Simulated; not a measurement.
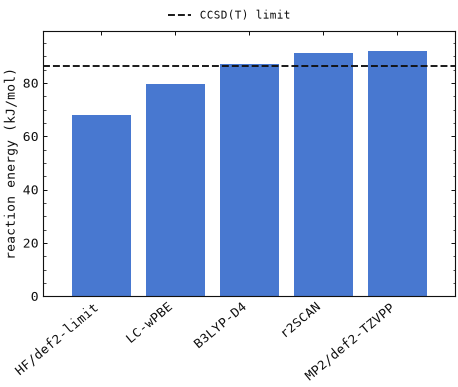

Electronic reaction energy of CH₄ClFSeSi (C[Si](F)(Cl)[SeH]) + H₂ ([H][H]) → CH₅FSeSi (C[SiH](F)[SeH]) + HCl (Cl) (SMILES in brackets) at several levels (functionals in def2-TZVPP unless a basis is named), isolated molecules at PBE0-D4 triple-zeta geometries, minima by their frequencies, no zero-point or thermal terms. The line is frozen-core CCSD(T) at the basis limit (MP2 extrapolated from triple and quadruple zeta, plus CCSD(T) less MP2 in a smaller set). No dispersion term is added to LC-wPBE and r2SCAN. The distance of MP2/def2-TZVPP to the limit includes basis error. The limit lies 5.3 kJ/mol from CCSD(T)/def2-TZVPP, so the line itself is uncertain by a part of that.

> What range do the values span, the line included?

From 68.2 kJ/mol (HF/def2-limit) to 92.0 kJ/mol (MP2/def2-TZVPP).

> Give the values.

```
         level  kJ/mol  less CCSD(T) limit
 HF/def2-limit    68.2               −18.3
       LC-wPBE    79.6                −6.9
      B3LYP-D4    86.9                 0.4
        r2SCAN    91.1                 4.6
MP2/def2-TZVPP    92.0                 5.5
 CCSD(T) limit    86.5                 0.0
```

Note: no scalar relativity up to krypton; outer-core shells are correlated without core-valence functions, which makes the correlated values less sure.
